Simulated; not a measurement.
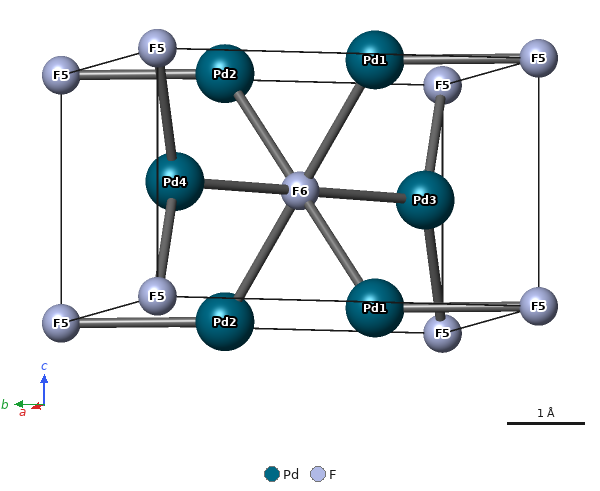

Figure 1. The input geometry of run A (ball-and-stick view of the cell of the calculation, seen at an oblique angle; atoms are numbered from 1 in the order of the input). An atom can appear more than once, as a periodic image. Near neighbours in the periodic cell (some may lie outside the picture): Pd has 3 F at 2.14 to 2.15 Å and 1 Pd at 2.12 Å; F has 6 Pd at 2.14 to 2.15 Å.

**What a change does: single-point calculation on Pd2F**

System: Pd2F (6 atoms in the cell).
Method of run A: DFT PBE, scalar-relativistic, plane waves, PAW, no spin polarisation.

The structure was made by swapping elements on the sites of another compound; it need not be a known phase. Text and figures count atoms from 1; the logs count them from 0 in places.

### Input, run A
```yaml
crystal:
  lattice:
    - [4.2503659099, 0.0, 0.0]
    - [0.0, 5.1875387919, 0.0]
    - [0.0, 0.0, 3.238410457]
  atoms:
    - { symbol: Pd, position: [0.2004, 0.3787, 0.0] }
    - { symbol: Pd, position: [0.7996, 0.6213, 0.0] }
    - { symbol: Pd, position: [0.7004, 0.1213, 0.5] }
    - { symbol: Pd, position: [0.2996, 0.8787, 0.5] }
    - { symbol: F, position: [0.0, 0.0, 0.0] }
    - { symbol: F, position: [0.5, 0.5, 0.5] }
basis:
  ecutwfc: 420
kpoints:
  mp_grid: { grid: [4, 4, 6] }
hamiltonian:
  xc: pbe
scf:
  occupations: { method: gaussian, width: 0.1 }
  lower_state_search: "off"
output:
  forces: true
  stress: true
  eigenvalues: true
```

Command:
```bash
dft run input.yaml --threads 1 --pin off --max-ram 2560MiB --backend cpu --events-out ev --progress --plain --runs-dir out
```

Hardware: 1 thread of Arm Neoverse V1, 24 GiB of memory available, shared host.

### Output, shortened to warnings, some set-up lines, iterations and results (run A)
```
Basis set: ecut = 420 eV, 1397 PW (Γ), exchange–correlation on 60×72×48 points (8 copies of the dense FFT grid, shifted against one another)
Symmetry: 8 space group operations
k-points: 36 of 96
Initial density: superposition of atomic densities (neutral atoms: chi_scale 0, normalization atom), corrected by the library's trained network
[...]
SCF iter   1: F=—  HF=-29496.331644 eV  |F-HF|=—  |Δ(HF+E_count)|=         —  Δρ=1.49e-2  dr2=4.35e-2  ethr=1.77e-3  ⟨swp⟩=5.6  Hψ=6912  notcnv=0  defer=20
SCF iter   2: F=—  HF=-29496.326237 eV  |F-HF|=—  |Δ(HF+E_count)|=   5.41e-3  Δρ=6.79e-3  dr2=1.05e-2  ethr=5.06e-5  ⟨swp⟩=1.1  Hψ=2163  notcnv=0  defer=40
SCF iter   3: F=—  HF=-29496.325015 eV  |F-HF|=—  |Δ(HF+E_count)|=   1.22e-3  Δρ=1.10e-3  dr2=6.22e-4  ethr=1.22e-5  ⟨swp⟩=1.0  Hψ=1816  notcnv=0  defer=40
SCF iter   4: F=—  HF=-29496.325017 eV  |F-HF|=—  |Δ(HF+E_count)|=   2.94e-6  Δρ=2.71e-4  dr2=5.84e-5  ethr=7.23e-7  ⟨swp⟩=2.2  Hψ=2499  notcnv=0  defer=40
SCF iter   5: F=—  HF=-29496.325010 eV  |F-HF|=—  |Δ(HF+E_count)|=   7.63e-6  Δρ=8.72e-5  dr2=6.00e-6  ethr=6.79e-8  ⟨swp⟩=2.5  Hψ=2857  notcnv=0  defer=40
SCF iter   6: F=—  HF=-29496.325009 eV  |F-HF|=—  |Δ(HF+E_count)|=   6.40e-7  Δρ=2.74e-5  dr2=4.98e-7  ethr=6.98e-9  ⟨swp⟩=2.5  Hψ=3014  notcnv=0  defer=40
SCF iter   7: F=-29496.325009 eV  HF=-29496.325009 eV  |F-HF|=2.08e-9  |Δ(HF+E_count)|=   5.08e-8  Δρ=8.38e-6  dr2=4.50e-8  ethr=1.16e-10  ⟨swp⟩=8.5  Hψ=7367  notcnv=0
SCF 1 converged in 7 iterations: F = -29496.325009 eV  dr2 = 4.50e-8
SCF converged after 7 iterations
Free energy (F): -29496.325009 eV
Harris-Foulkes:  -29496.325009 eV  (|F-HF|=2.08e-9)
Internal energy: -29496.270062 eV  (E = F + TS)
E sigma→0 (E₀):  -29496.297535 eV
Entropy (-TS):   -0.054947 eV (-9.158 meV/atom)
Fermi energy:    18.673330 eV
--- Per-component energies (eV) ---
  E_band       = -562.104334
  E_kinetic    = 2499.111302
  E_local      = -8327.768630  (includes V_loc(G=0)·N_el)
  E_nonlocal   = 1031.623306
  E_hartree    = 3376.324197
  E_xc         = -837.130386
  E_vxc        = -1055.262466  (∫ρ·V_xc dr)
  E_paw        = -15411.453902  (= ΣΔE_a)
  E_vpaw       = -1462.445266  (= ΣTr[D̂ρ^β])
  E_aug_tail   = 0.004884  (compensation charges beyond the density's cutoff)
  E_ewald      = -11826.980833
  E_smearing   = -0.054947  (= −TS)
  E_closure    = 0.000000  (closes the sum)
  Σ components = -29496.325009   (vs F -29496.325009, Δ=0.00e0)
--- Forces (eV/Å), atoms counted from 1 ---
  atom   1  Pd     4.89773072    -4.88159020     0.00000000
  atom   2  Pd    -4.89773072     4.88159020     0.00000000
  atom   3  Pd     4.89773072     4.88159020     0.00000000
  atom   4  Pd    -4.89773072    -4.88159020     0.00000000
  atom   5  F     -0.00000000     0.00000000     0.00000000
  atom   6  F      0.00000000     0.00000000     0.00000000
  max |Σ_I F_I| component: 1.78e-15 eV/Å
--- Stress (GPa, compression-positive) ---
       83.783997       0.000000       0.000000
        0.000000      70.938022       0.000000
        0.000000       0.000000      42.767346
  P = ⅓ Tr σ = 65.8298 GPa (658.298 kbar)
```

For run B the input was changed thus:
```diff
-    - { symbol: Pd, position: [0.2004, 0.3787, 0.0] }
-    - { symbol: Pd, position: [0.7996, 0.6213, 0.0] }
-    - { symbol: Pd, position: [0.7004, 0.1213, 0.5] }
-    - { symbol: Pd, position: [0.2996, 0.8787, 0.5] }
+    - { symbol: Pd, position: [0.2004, 0.3787, 0.0], spin: 1.0 }
+    - { symbol: Pd, position: [0.7996, 0.6213, 0.0], spin: 1.0 }
+    - { symbol: Pd, position: [0.7004, 0.1213, 0.5], spin: 1.0 }
+    - { symbol: Pd, position: [0.2996, 0.8787, 0.5], spin: 1.0 }
+  populations: true
+magnetization:
+  spin_polarized: true
```

Predict how the results change.

With the same functional and potentials, run B lies 0.29 meV per atom lower. With spin allowed, the absolute moment of the cell comes to 0.94 μB. The SCF takes 16 iterations against 7. On the same kind of shared host run B took about 4.6 times as long. The two runs start from different initial densities, which also moves the count.

### Output, shortened to warnings, some set-up lines, iterations and results (run B)
```
Basis set: ecut = 420 eV, 1397 PW (Γ), exchange–correlation on 60×72×48 points (8 copies of the dense FFT grid, shifted against one another)
Symmetry: 8 space group operations
k-points: 36 of 96
Initial density: superposition of atomic densities (chi_scale 0.1, normalization cell, long waves kept (reshape's long-wave potential 0.01 eV rms))
[...]
SCF iter   1: F=—  HF=-29503.215921 eV  |F-HF|=—  |Δ(HF+E_count)|=         —  Δρ=1.49e-1 (↑1.13e-1 ↓1.49e-1)  dr2=4.17e1  dr2_m=1.45e0  M=1.499 μB ∫|m|=1.537 μB  β_m=0.30  …
SCF iter   2: F=—  HF=-29496.964313 eV  |F-HF|=—  |Δ(HF+E_count)|=    6.25e0  Δρ=4.23e-2 (↑3.61e-2 ↓4.23e-2)  dr2=3.61e0  dr2_m=3.57e-1  M=2.115 μB ∫|m|=2.154 μB  β_m=0.30  …
SCF iter   3: F=—  HF=-29496.583286 eV  |F-HF|=—  |Δ(HF+E_count)|=   3.81e-1  Δρ=2.75e-2 (↑2.75e-2 ↓2.66e-2)  dr2=1.42e0  dr2_m=1.84e-1  M=2.047 μB ∫|m|=2.096 μB  β_m=0.30  …
SCF iter   4: F=—  HF=-29496.288135 eV  |F-HF|=—  |Δ(HF+E_count)|=   2.95e-1  Δρ=1.58e-2 (↑1.48e-2 ↓1.58e-2)  dr2=1.29e-1  dr2_m=9.25e-2  M=2.004 μB ∫|m|=2.062 μB  β_m=0.30  …
SCF iter   5: F=—  HF=-29496.296355 eV  |F-HF|=—  |Δ(HF+E_count)|=   8.22e-3  Δρ=1.11e-2 (↑9.84e-3 ↓1.11e-2)  dr2=4.60e-2  dr2_m=6.25e-2  M=1.914 μB ∫|m|=1.976 μB  β_m=0.30  …
[... 7 lines ...]
SCF iter  13: F=—  HF=-29496.326773 eV  |F-HF|=—  |Δ(HF+E_count)|=   7.51e-6  Δρ=3.17e-5 (↑2.56e-5 ↓3.17e-5)  dr2=9.35e-7  dr2_m=2.58e-7  M=0.907 μB ∫|m|=0.935 μB  β_m=0.99  …
SCF iter  14: F=-29496.326773 eV  HF=-29496.326773 eV  |F-HF|=1.50e-8  |Δ(HF+E_count)|=   1.32e-7  Δρ=9.14e-6 (↑9.14e-6 ↓8.93e-6)  dr2=6.87e-8  dr2_m=3.39e-8  M=0.906 μB …
SCF iter  15: F=-29496.326773 eV  HF=-29496.326773 eV  |F-HF|=1.07e-9  |Δ(HF+E_count)|=   3.62e-8  Δρ=2.62e-6 (↑2.55e-6 ↓2.62e-6)  dr2=6.42e-9  dr2_m=1.52e-9  M=0.907 μB …
SCF iter  16: F=-29496.326773 eV  HF=-29496.326773 eV  |F-HF|=3.93e-10  |Δ(HF+E_count)|=   1.98e-9  Δρ=9.89e-7 (↑7.60e-7 ↓9.89e-7)  dr2=1.28e-9  dr2_m=1.70e-10  M=0.907 μB …
SCF 1 converged in 16 iterations: F = -29496.326773 eV  dr2 = 1.28e-9
SCF converged after 16 iterations
Magnetization: 0.9073 μB (43.4537 up, 42.5463 down)
Absolute magnetization: 0.9351 μB (∫|ρ↑−ρ↓|, with the PAW one-centre terms)
Spin contamination: 0.0026 ħ² per cell (⟨S²⟩ above its minimum at these occupations)
Per-site moments (μB) at R_I (Å): [(0.18333397916288044, 0.8736712690186396), (0.1833339791628805, 0.8736712690186396), (0.18333397916288038, 0.8736712690186393), (0.18333397916288038, 0.8736712690186393), (0.04383261497325396, 0.8832568370940224), (0.0438326149732541, 0.8832568370940224)]
Free energy (F): -29496.326773 eV
Harris-Foulkes:  -29496.326773 eV  (|F-HF|=3.93e-10)
Internal energy: -29496.279567 eV  (E = F + TS)
E sigma→0 (E₀):  -29496.303170 eV
Entropy (-TS):   -0.047206 eV (-7.868 meV/atom)
Fermi energy:    18.661168 eV
--- Per-component energies (eV) ---
  E_band       = -562.023236
  E_kinetic    = 2499.144369
  E_local      = -8327.896547  (includes V_loc(G=0)·N_el)
  E_nonlocal   = 1031.675921
  E_hartree    = 3376.416115
  E_xc         = -837.143931
  E_vxc        = -1055.279412  (∫ρ·V_xc dr)
  E_paw        = -15411.499546  (= ΣΔE_a)
  E_vpaw       = -1462.504388  (= ΣTr[D̂ρ^β])
  E_aug_tail   = 0.004884  (compensation charges beyond the density's cutoff)
  E_ewald      = -11826.980833
  E_smearing   = -0.047206  (= −TS)
  E_closure    = 0.000000  (closes the sum)
  Σ components = -29496.326773   (vs F -29496.326773, Δ=0.00e0)
--- Forces (eV/Å), atoms counted from 1 ---
  atom   1  Pd     4.91034958    -4.87300506     0.00000000
  atom   2  Pd    -4.91034958     4.87300506     0.00000000
  atom   3  Pd     4.91034958     4.87300506     0.00000000
  atom   4  Pd    -4.91034958    -4.87300506     0.00000000
  atom   5  F     -0.00000000    -0.00000000     0.00000000
  atom   6  F      0.00000000     0.00000000     0.00000000
  max |Σ_I F_I| component: 1.78e-15 eV/Å
--- Stress (GPa, compression-positive) ---
       84.061328       0.000000       0.000000
        0.000000      70.973315       0.000000
        0.000000       0.000000      42.847911
  P = ⅓ Tr σ = 65.9609 GPa (659.609 kbar)
--- Löwdin populations: 6 sites ---
  site symbol       q [e]    m [muB]
     0     Pd     17.2146     0.2043
     1     Pd     17.2146     0.2043
     2     Pd     17.2146     0.2043
     3     Pd     17.2146     0.2043
     4      F      7.7001     0.0486
     5      F      7.7001     0.0486
  spilling = 0.020248 (of n_electrons = 86.000000)
```

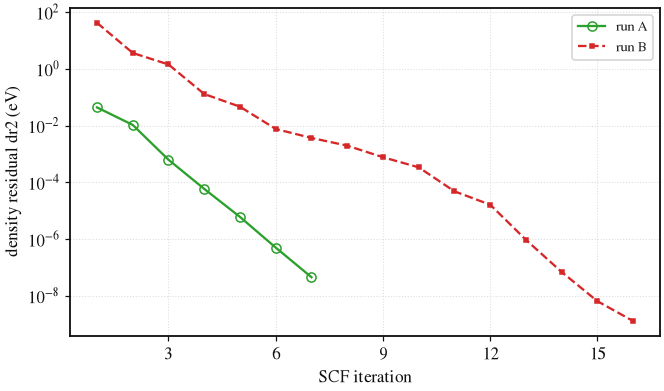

Figure 2. Convergence of the two runs: density residual dr2 against the SCF iteration. Run A takes 7 iterations in all, and run B takes 16.

### The two runs side by side

| quantity | run A | run B |
| --- | --- | --- |
| outcome | converged | converged |
| free energy per atom (eV) | −4916.0542 | −4916.0545 |
| energy per atom, smearing taken to zero (eV) | −4916.0496 | −4916.0505 |
| gap on the mesh (eV) | 0.00 | 0.00 |
| pressure (GPa) | 65.83 | 65.96 |
| largest force (eV/Å) | 6.915 | 6.918 |
| SCF iterations | 7 | 16 |
| irreducible k-points | 36 | 36 |
| plane waves at Γ | 1397 | 1397 |
| net moment of the cell (μB) | – | 0.91 |
| absolute moment of the cell (μB) | – | 0.94 |
| wall time (shared host) | 6.8 s | 31 s |
